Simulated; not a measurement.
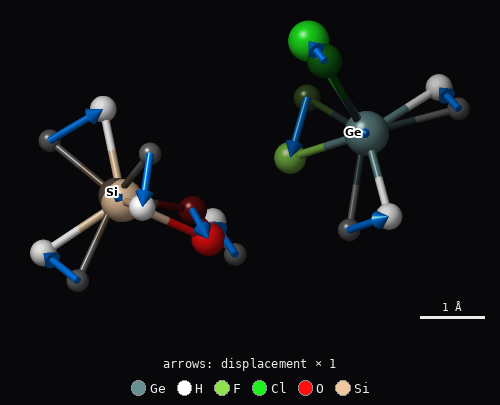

This is a relaxation of GeSiH$_{6}$OClF. The starting structure is drawn faded, the final one solid; blue arrows show the displacements, at their true length. The two geometries are superimposed by the best rigid fit.

A ball-and-stick model, seen from a free direction.

The run was meant to prepare an end point of a later path (reaction) calculation, from a guessed geometry; whether the relaxed structure still is that end point isn't judged here.

Theory: RKS PBE-D4/def2-SVP. (no spin polarisation; force threshold 0.03 eV/Å; at most 50 steps)

Q: What happened in the run?

A: After 36 accepted moves (40 points after the start) the energy has fallen by 0.308 eV. Largest force component: 0.48 eV/Å at the start, 0.023 eV/Å at the end. The line search rejected the trial steps at points 2, 12, 27, 34 of the run, counted from 0. The atom that moves furthest after the best rigid fit is an H atom (1.02 Å). Largest moves by element: H 1.02 Å, F 1.00 Å, O 0.67 Å, Cl 0.51 Å, Si 0.13 Å, Ge 0.11 Å. Among the contacts that change: F–Ge 1.747 → 1.778 Å, Ge–H 1.549 → 1.538 Å, H–Si 1.497 → 1.506 Å, H–O 0.988 → 0.980 Å. Among the angles between lasting bonds that change: O–Si–H 113.1° → 106.3°, O–Si–H 105.5° → 112.3°, H–Ge–H 114.1° → 117.9°. Among other motions, groups turn about O–Si by about 130°. Cost: 72 s on 4 threads of Arm Neoverse V2 (shared host), peak memory 0.19 GiB.
